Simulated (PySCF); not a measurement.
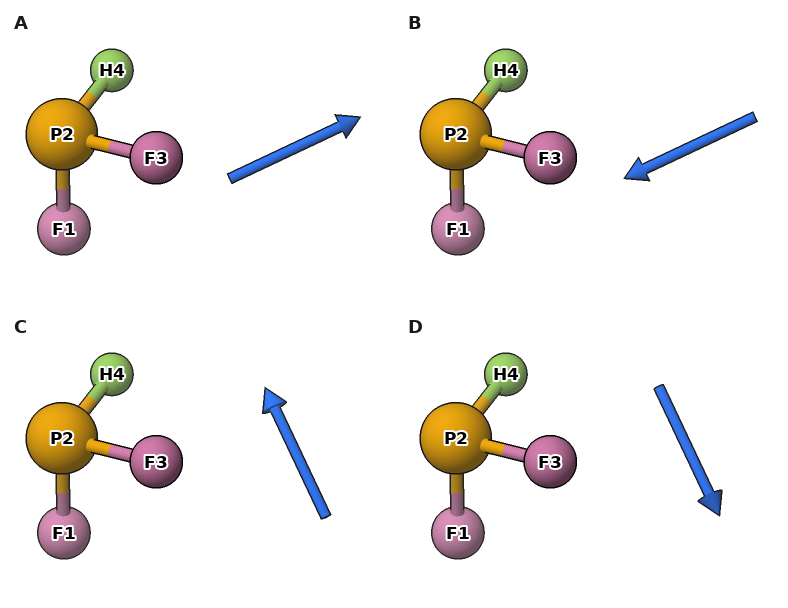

The same molecule four times, each with an arrow. The geometry was computed by an optimisation with PBE0-D3(BJ)/def2-SVP. No frequency run is at hand to confirm it as a minimum. Method: B3LYP/pcJ-1, gas phase (PySCF 2.14.0).

Which arrow points along the dipole moment, from the negative to the positive end?

Answer. C. The dipole moment is 1.72 D; it points from the side of F1, F3 to the side of H4 (the outermost atoms at the two ends).

The B3LYP/pcJ-1 indirect spin-spin coupling run behind this (4 atoms in its input) needed 2.9 s of wall time on one thread of Arm Neoverse V1, with a peak memory of 0.35 GiB. The host was shared, so the time is rough.
